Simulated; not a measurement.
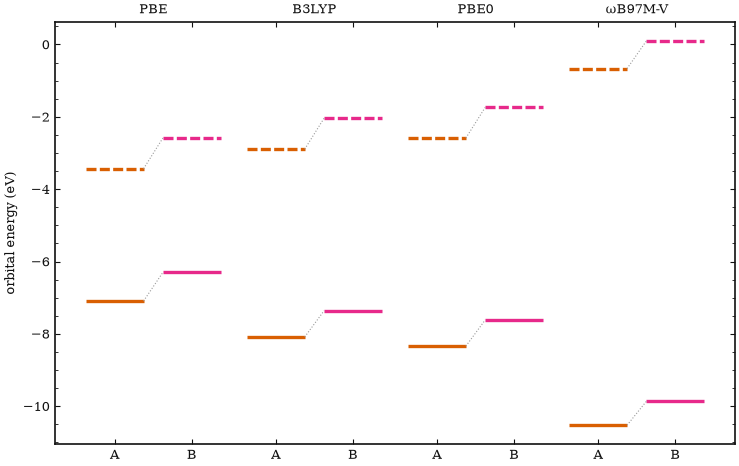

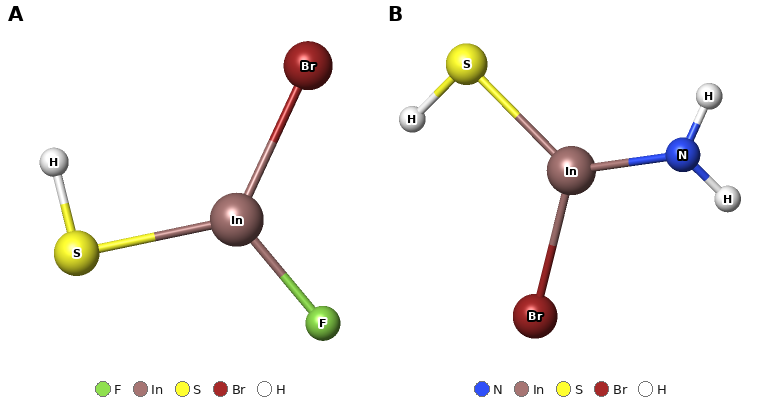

One change: A, InHSBrF (SMILES [F][In]([SH])[Br]), becomes B, InNH₃SBr (SMILES [NH2][In]([SH])[Br]). F on In is replaced by NH₂. HOMO (solid) and LUMO (dashed) computed in def2-TZVPP at PBE0-D4/def2-TZVP geometries, both minima by their frequencies, gas phase. Empty levels above zero depend strongly on the basis.

> What does the change do to HOMO and LUMO?

PBE: the HOMO rises by 0.79 eV, the LUMO rises by 0.85 eV, and the separation goes from 3.66 to 3.71 eV. B3LYP: the HOMO rises by 0.73 eV, the LUMO rises by 0.86 eV, and the separation goes from 5.19 to 5.32 eV. PBE0: the HOMO rises by 0.72 eV, the LUMO rises by 0.85 eV, and the separation goes from 5.75 to 5.88 eV. ωB97M-V: the HOMO rises by 0.66 eV, the LUMO rises by 0.77 eV, and the separation goes from 9.86 to 9.96 eV.

> Do the functionals agree on the effect?

They agree on the direction for both levels; the HOMO shift lies between 0.66 and 0.79 eV and the LUMO shift between 0.77 and 0.86 eV, while the separations themselves differ by up to 6.2 eV between functionals.

Note: core potentials past krypton; spin-orbit coupling is left out, and with In it can shift these values.
